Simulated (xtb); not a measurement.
**Run report: CH3FSSn, frequency calculation**

- system: CH3FSSn, SMILES C[S][Sn][F]
- method: GFN2-xTB (xtb 6.7.1)

The geometry was optimised with GFN2-xTB.

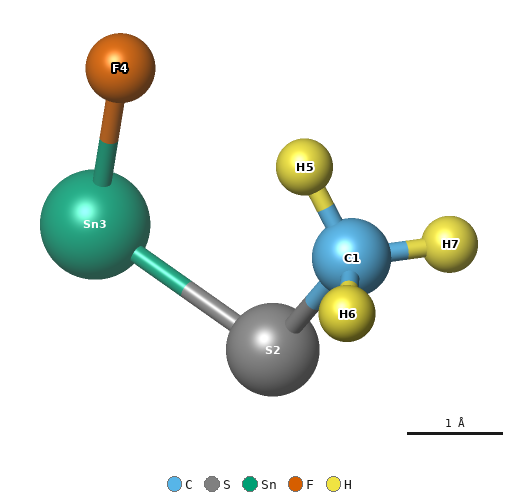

*The input geometry (ball-and-stick view, seen at a tilt; atoms are numbered from 1 in the order of the input). Sticks mark near contacts.*

Bond lengths as drawn: C–H 1.08 Å, C–S 1.84 Å, F–Sn 2.07 Å and S–Sn 2.45 Å.

The input (input.xyz)
```
7
start
C     -0.874685    -0.058488     0.423635
S     -0.167090    -1.236685    -0.794300
Sn     2.067516    -0.459200    -1.413212
F      2.085007     1.228164    -0.211394
H     -0.168635     0.739423     0.627301
H     -1.788628     0.337080    -0.003037
H     -1.092284    -0.618193     1.325408
```

File xcontrol
```
$hess
   sccacc=0.3
$end
```

Launch command:
```bash
xtb input.xyz --hess --input xcontrol -u 0 --gfn2 | tee run.log
```

What the program printed
```
* xtb version 6.7.1
   ID    Z sym.   atoms
    1    6 C      1
    2   16 S      2
    3   50 Sn     3
    4    9 F      4
    5    1 H      5-7

           -------------------------------------------------
          |                Calculation Setup                |
           -------------------------------------------------

          program call               : xtb input.xyz --hess --input xcontrol -u 0 --gfn2
          coordinate file            : input.xyz
          omp threads                :                     1

           -------------------------------------------------
          |                 G F N 2 - x T B                 |
           -------------------------------------------------

      * Hamiltonian:
        H0-scaling (s, p, d)           1.850000    2.230000    2.230000
        zeta-weighting                 0.500000
      * Dispersion:
        s8                             2.700000
        a1                             0.520000
        a2                             5.000000
        s9                             5.000000
      * Repulsion:
        kExp                           1.500000    1.000000
        rExp                           1.000000
      * Coulomb:
        alpha                          2.000000
        third order                    shell-resolved
        anisotropic                    true
        a3                             3.000000
        a5                             4.000000
        cn-shift                       1.200000
        cn-exp                         4.000000
        max-rad                        5.000000

          ...................................................
          :                      SETUP                      :
          :.................................................:
          :  # basis functions                  31          :
          :  # atomic orbitals                  29          :
          :  # shells                           13          :
          :  # electrons                        24          :
          :  max. iterations                   250          :
          :  Hamiltonian                  GFN2-xTB          :
          :  restarted?                      false          :
          :  GBSA solvation                  false          :
          :  PC potential                    false          :
          :  electronic temp.          300.0000000     K    :
          :  accuracy                    1.0000000          :
          :  -> integral cutoff          0.2500000E+02      :
          :  -> integral neglect         0.1000000E-07      :
          :  -> SCF convergence          0.1000000E-05 Eh   :
          :  -> wf. convergence          0.1000000E-03 e    :
          :  Broyden damping             0.4000000          :
          :  net charge                          0          :
          :  unpaired electrons                  0          :
          ...................................................

 iter      E             dE          RMSdq      gap      omega  full diag
   1    -13.1331539 -0.131332E+02  0.180E+01    1.36       0.0  T
   2    -13.3464855 -0.213332E+00  0.214E+01    4.50       1.0  T
   3    -13.7676229 -0.421137E+00  0.858E+00    4.66       1.0  T
   4    -13.8307465 -0.631235E-01  0.667E+00    4.11       1.0  T
   5    -13.8756580 -0.449115E-01  0.369E+00    3.55       1.0  T
   6    -13.9057512 -0.300932E-01  0.206E+00    3.23       1.0  T
   7    -13.9087632 -0.301203E-02  0.280E+00    2.59       1.0  T
   8    -13.9111840 -0.242075E-02  0.243E+00    2.63       1.0  T
   9    -13.9203257 -0.914169E-02  0.273E-01    2.91       1.0  T
  10    -13.9203291 -0.343612E-05  0.419E-02    2.94       1.0  T
  11    -13.9203321 -0.299889E-05  0.479E-02    2.93       1.0  T
  12    -13.9203323 -0.231656E-06  0.505E-03    2.93       7.5  T
  13    -13.9203324 -0.564569E-07  0.607E-03    2.93       6.2  T
  14    -13.9203324 -0.463841E-08  0.219E-03    2.93      17.2  T
  15    -13.9203324 -0.517954E-08  0.363E-04    2.93     104.1  T
  16    -13.9203324 -0.260821E-09  0.126E-04    2.93     301.1  T

   *** convergence criteria satisfied after 16 iterations ***

         #    Occupation            Energy/Eh            Energy/eV
      -------------------------------------------------------------
         1        2.0000           -0.8654736             -23.5507
       ...           ...                  ...                  ...
         6        2.0000           -0.4883449             -13.2885
         7        2.0000           -0.4676386             -12.7251
         8        2.0000           -0.4561346             -12.4121
         9        2.0000           -0.4538850             -12.3508
        10        2.0000           -0.4508465             -12.2682
        11        2.0000           -0.3861348             -10.5073
        12        2.0000           -0.3731313             -10.1534 (HOMO)
        13                         -0.2653441              -7.2204 (LUMO)
        14                         -0.2218943              -6.0381
        15                         -0.1886857              -5.1344
        16                         -0.1732909              -4.7155
        17                         -0.1468330              -3.9955
       ...                                ...                  ...
        29                          0.4216067              11.4725
      -------------------------------------------------------------
                  HL-Gap            0.1077871 Eh            2.9330 eV
             Fermi-level           -0.3192377 Eh           -8.6869 eV

 SCC (total)                   0 d,  0 h,  0 min,  0.009 sec
 SCC setup                      ...        0 min,  0.000 sec (  1.338%)
 Dispersion                     ...        0 min,  0.000 sec (  0.473%)
 classical contributions        ...        0 min,  0.000 sec (  0.209%)
 integral evaluation            ...        0 min,  0.001 sec ( 12.124%)
 iterations                     ...        0 min,  0.006 sec ( 60.231%)
 molecular gradient             ...        0 min,  0.002 sec ( 23.067%)
 printout                       ...        0 min,  0.000 sec (  2.254%)

         :::::::::::::::::::::::::::::::::::::::::::::::::::::
         ::                     SUMMARY                     ::
         :::::::::::::::::::::::::::::::::::::::::::::::::::::
         :: total energy             -13.858273801850 Eh    ::
         :: gradient norm              0.000012940488 Eh/a0 ::
         :: HOMO-LUMO gap              2.933037501912 eV    ::
         ::.................................................::
         :: SCC energy               -13.920331215876 Eh    ::
         :: -> isotropic ES            0.012345791807 Eh    ::
         :: -> anisotropic ES          0.002555300793 Eh    ::
         :: -> anisotropic XC          0.003475015497 Eh    ::
         :: -> dispersion             -0.004528899318 Eh    ::
         :: repulsion energy           0.062057414026 Eh    ::
         :: add. restraining           0.000000000000 Eh    ::
         :: total charge              -0.000000000000 e     ::
         :::::::::::::::::::::::::::::::::::::::::::::::::::::

           -------------------------------------------------
          |                Numerical Hessian                |
           -------------------------------------------------
step length          :   0.00500
SCC accuracy         :   0.30000
Hessian scale factor :   1.00000
frozen atoms in %    :   0.00000    0
RMS gradient         :   0.00001
estimated CPU  time      0.01 min

writing file <hessian>.

 projected vibrational frequencies (cm⁻¹)
eigval :       -0.00    -0.00     0.00     0.00     0.00     0.00
eigval :       71.95    97.46   134.91   174.98   328.19   392.57
eigval :      699.36   945.23   950.00  1308.72  1427.53  1446.07
eigval :     3033.67  3057.33  3060.58
           -------------------------------------------------
          |                Property Printout                |
           -------------------------------------------------

    * Orbital Energies and Occupations

         #    Occupation            Energy/Eh            Energy/eV
      -------------------------------------------------------------
         1        2.0000           -0.8654749             -23.5508
         2        2.0000           -0.7349578             -19.9992
         3        2.0000           -0.6928988             -18.8547
         4        2.0000           -0.5905330             -16.0692
         5        2.0000           -0.4887717             -13.3002
         6        2.0000           -0.4883444             -13.2885
         7        2.0000           -0.4676381             -12.7251
         8        2.0000           -0.4561340             -12.4120
         9        2.0000           -0.4538844             -12.3508
        10        2.0000           -0.4508461             -12.2681
        11        2.0000           -0.3861345             -10.5073
        12        2.0000           -0.3731309             -10.1534 (HOMO)
        13                         -0.2653443              -7.2204 (LUMO)
        14                         -0.2218945              -6.0381
        15                         -0.1886863              -5.1344
        16                         -0.1732911              -4.7155
        17                         -0.1468341              -3.9956
        18                         -0.1249129              -3.3991
        19                         -0.0585342              -1.5928
        20                         -0.0311581              -0.8479
        21                          0.0174899               0.4759
        22                          0.0317967               0.8652
        23                          0.0431041               1.1729
       ...                                ...                  ...
        29                          0.4216063              11.4725
      -------------------------------------------------------------
                  HL-Gap            0.1077866 Eh            2.9330 eV
             Fermi-level           -0.3192376 Eh           -8.6869 eV

     #   Z          covCN         q      C6AA      α(0)
     1   6 C        3.744    -0.053    21.598     6.630
     2  16 S        1.843    -0.292   153.690    20.866
     3  50 Sn       1.570     0.501   440.723    45.208
     4   9 F        0.694    -0.378    13.262     4.300
     5   1 H        0.925     0.085     1.927     2.171
     6   1 H        0.925     0.068     2.103     2.268
     7   1 H        0.925     0.068     2.102     2.267

 Mol. C6AA /au·bohr⁶  :       2055.580938
 Mol. C8AA /au·bohr⁸  :     139103.949903
 Mol. α(0) /au        :         83.709107

Wiberg/Mayer (AO) data.
largest (>0.10) Wiberg bond orders for each atom

 ---------------------------------------------------------------------------
     #   Z sym  total        # sym  WBO       # sym  WBO       # sym  WBO
 ---------------------------------------------------------------------------
     1   6 C    3.966 --     6 H    0.984     7 H    0.984     2 S    0.971
                             5 H    0.968
     2  16 S    2.306 --     3 Sn   1.298     1 C    0.971
     3  50 Sn   2.459 --     2 S    1.298     4 F    1.079
     4   9 F    1.106 --     3 Sn   1.079
     5   1 H    0.993 --     1 C    0.968
     6   1 H    0.995 --     1 C    0.984
     7   1 H    0.995 --     1 C    0.984
 ---------------------------------------------------------------------------

Topologies differ in total number of bonds
Writing topology from bond orders to xtbtopo.mol

molecular dipole:
                 x           y           z       tot (Debye)
 q only:        0.249      -0.541      -0.519
   full:        1.135      -0.553      -0.994       4.084
molecular quadrupole (traceless):
                xx          xy          yy          xz          yz          zz
 q only:        2.489      -8.103      -5.999      -7.632       0.648       3.510
  q+dip:        6.841     -11.593     -11.051     -13.760       0.693       4.210
   full:        5.707     -13.365     -11.344     -13.028      -0.501       5.637

           -------------------------------------------------
Molecule has the following symmetry elements: (sigma)
It seems to be the Cs point group
          |               Frequency Printout                |
           -------------------------------------------------
 projected vibrational frequencies (cm⁻¹)
eigval :       -0.00    -0.00     0.00     0.00     0.00     0.00
eigval :       71.95    97.46   134.91   174.98   328.19   392.57
eigval :      699.36   945.23   950.00  1308.72  1427.53  1446.07
eigval :     3033.67  3057.33  3060.58
 reduced masses (amu)
   1: 27.42   2: 78.82   3: 92.73   4: 88.15   5: 44.21   6: 26.97   7: 23.92   8:  3.69
   9: 21.60  10: 28.87  11: 50.22  12: 33.48  13: 17.58  14:  2.88  15:  2.89  16:  2.45
  17:  1.64  18:  1.66  19:  1.44  20:  1.76  21:  2.02
 IR intensities (km·mol⁻¹)
   1:  1.35   2:  0.10   3:  0.20   4:  0.67   5:  3.23   6:  0.50   7: 24.20   8:  4.40
   9: 13.78  10:  3.02  11: 53.33  12: 87.88  13:  5.71  14:  0.92  15:  2.45  16:  0.92
  17: 10.78  18:  5.95  19:  2.04  20:  1.12  21:  4.98
 Raman intensities (Ä⁴*amu⁻¹)
   1:  0.00   2:  0.00   3:  0.00   4:  0.00   5:  0.00   6:  0.00   7:  0.00   8:  0.00
   9:  0.00  10:  0.00  11:  0.00  12:  0.00  13:  0.00  14:  0.00  15:  0.00  16:  0.00
  17:  0.00  18:  0.00  19:  0.00  20:  0.00  21:  0.00
 output can be read by thermo (or use thermo option).
 writing <g98.out> molden fake output.
 recommended (thermochemical) frequency scaling factor: 1.0
           -------------------------------------------------
          |             Thermodynamic Functions             |
           -------------------------------------------------

cs  symmetry found (for desy threshold:  0.10E+00) used in thermo

          ...................................................
          :                      SETUP                      :
          :.................................................:
          :  # frequencies                          15      :
          :  # imaginary freq.                       0      :
          :  linear?                             false      :
          :  only rotor calc.                    false      :
          :  symmetry                               cs      :
          :  rotational number                       1      :
          :  scaling factor                  1.0000000      :
          :  rotor cutoff                   50.0000000 cm⁻¹ :
          :  imag. cutoff                  -20.0000000 cm⁻¹ :
          :.................................................:

    mode    ω/cm⁻¹     T·S(HO)/kcal·mol⁻¹    T·S(FR)/kcal·mol⁻¹   T·S(vib)
   ------------------------------------------------------------------------
       1     71.95    -1.22219 ( 81.09%)    -0.94845 ( 18.91%)    -1.17043
       2     97.46    -1.04487 ( 93.52%)    -0.85863 (  6.48%)    -1.03281
       3    134.91    -0.85711 ( 98.15%)    -0.76234 (  1.85%)    -0.85536
       4    174.98    -0.70999 ( 99.34%)    -0.68535 (  0.66%)    -0.70982
   ------------------------------------------------------------------------

   temp. (K)  partition function   enthalpy   heat capacity  entropy
                                   cal/mol     cal/K/mol   cal/K/mol   J/K/mol
 298.15  VIB   52.3                 2340.391     12.584     15.494
         ROT  0.239E+06              888.752      2.981     27.591
         INT  0.125E+08             3229.143     15.565     43.086
         TR   0.243E+28             1481.254      4.968     41.530
         TOT                        4710.3972    20.5329    84.6155   354.0312

       T/K    H(0)-H(T)+PV         H(T)/Eh          T*S/Eh         G(T)/Eh
   ------------------------------------------------------------------------
    298.15    0.750650E-02    0.465282E-01    0.402036E-01    0.632466E-02
   ------------------------------------------------------------------------

         :::::::::::::::::::::::::::::::::::::::::::::::::::::
         ::                  THERMODYNAMIC                  ::
         :::::::::::::::::::::::::::::::::::::::::::::::::::::
         :: total free energy         -13.851949137791 Eh   ::
         ::.................................................::
         :: total energy              -13.858273801869 Eh   ::
         :: zero point energy           0.039021718579 Eh   ::
         :: G(RRHO) w/o ZPVE           -0.032697054501 Eh   ::
         :: G(RRHO) contrib.            0.006324664078 Eh   ::
         :::::::::::::::::::::::::::::::::::::::::::::::::::::

           -------------------------------------------------
          | TOTAL ENERGY              -13.858273801869 Eh   |
          | TOTAL ENTHALPY            -13.811745587515 Eh   |
          | TOTAL FREE ENERGY         -13.851949137791 Eh   |
          | GRADIENT NORM               0.000013082298 Eh/α |
          | HOMO-LUMO GAP               2.933021759315 eV   |
           -------------------------------------------------

------------------------------------------------------------------------
------------------------------------------------------------------------
 total:
 *  cpu-time:     0 d,  0 h,  0 min,  0.367 sec
 * ratio c/w:     0.996 speedup
 SCF:
 *  cpu-time:     0 d,  0 h,  0 min,  0.009 sec
 * ratio c/w:     1.000 speedup
 analytical hessian:
 *  cpu-time:     0 d,  0 h,  0 min,  0.341 sec
 * ratio c/w:     0.995 speedup
```

File vibspectrum
```
$vibrational spectrum
#  mode     symmetry     wave number   IR intensity    selection rules
#                         cm**(-1)      (km*mol⁻¹)        IR
     1                      -0.00         0.00000          -
     2                      -0.00         0.00000          -
     3                       0.00         0.00000          -
     4                       0.00         0.00000          -
     5                       0.00         0.00000          -
     6                       0.00         0.00000          -
     7        a             71.95        24.20165         YES
     8        a             97.46         4.39618         YES
     9        a            134.91        13.77809         YES
    10        a            174.98         3.02334         YES
    11        a            328.19        53.32802         YES
    12        a            392.57        87.87939         YES
    13        a            699.36         5.70528         YES
    14        a            945.23         0.92028         YES
    15        a            950.00         2.45394         YES
    16        a           1308.72         0.92372         YES
    17        a           1427.53        10.78346         YES
    18        a           1446.07         5.94797         YES
    19        a           3033.67         2.04104         YES
    20        a           3057.33         1.11854         YES
    21        a           3060.58         4.98245         YES
$end
```

Standard error
```
normal termination of xtb
```

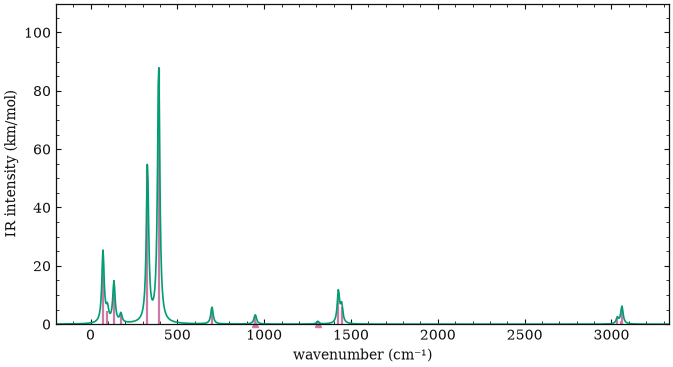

*Harmonic infrared spectrum, unscaled: sticks (degenerate modes added up, dark ones marked on the axis) with a Lorentzian envelope of 16 cm⁻¹ full width, scaled to the tallest stick.*

15 modes from 72 to 3061 cm⁻¹, none imaginary. The strongest line is at 393 cm⁻¹ (88 km/mol). All modes, in cm⁻¹ (km/mol): 72 (24), 97 (4.4), 135 (13.8), 175 (3.0), 328 (53), 393 (88), 699 (5.7), 945 (0.9), 950 (2.5), 1309 (0.9), 1428 (10.8), 1446 (5.9), 3034 (2.0), 3057 (1.1), 3061 (5.0).

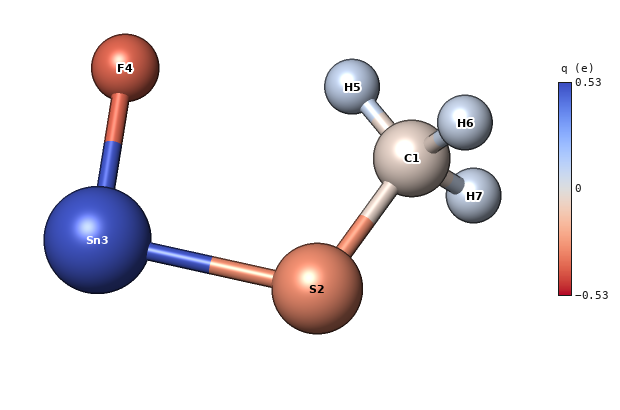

*Mulliken charges, as the colour of each atom (ball-and-stick view, seen at a tilt; atoms are numbered from 1 in the order of the input).*

By element: C −0.05, S −0.29, Sn +0.50, F −0.38 and H +0.07 to +0.09 e.

Results in brief

| quantity | value |
| --- | --- |
| outcome | converged |
| electrons treated | 24 |
| total energy | −13.858274 hartree |
| dispersion energy | −0.004529 hartree |
| basis functions | 31 |
| HOMO | −10.15 eV |
| LUMO | −7.22 eV |
| zero-point energy | 0.039022 hartree |
| dipole moment | 4.08 D |
| wavenumbers, lowest and highest | 72 and 3061 cm⁻¹ |
| hardware | 1 thread of Intel Xeon @ 2.50GHz (Skylake/Cascade Lake), 189 GiB of memory available, shared host |
| peak memory | 0.072 GiB |

Settings chosen away from the usual ones: method = gfn2-xtb; task = frequencies; x = {"hess_scc_accuracy": 0.3}; geo = {"prev": "A"}.
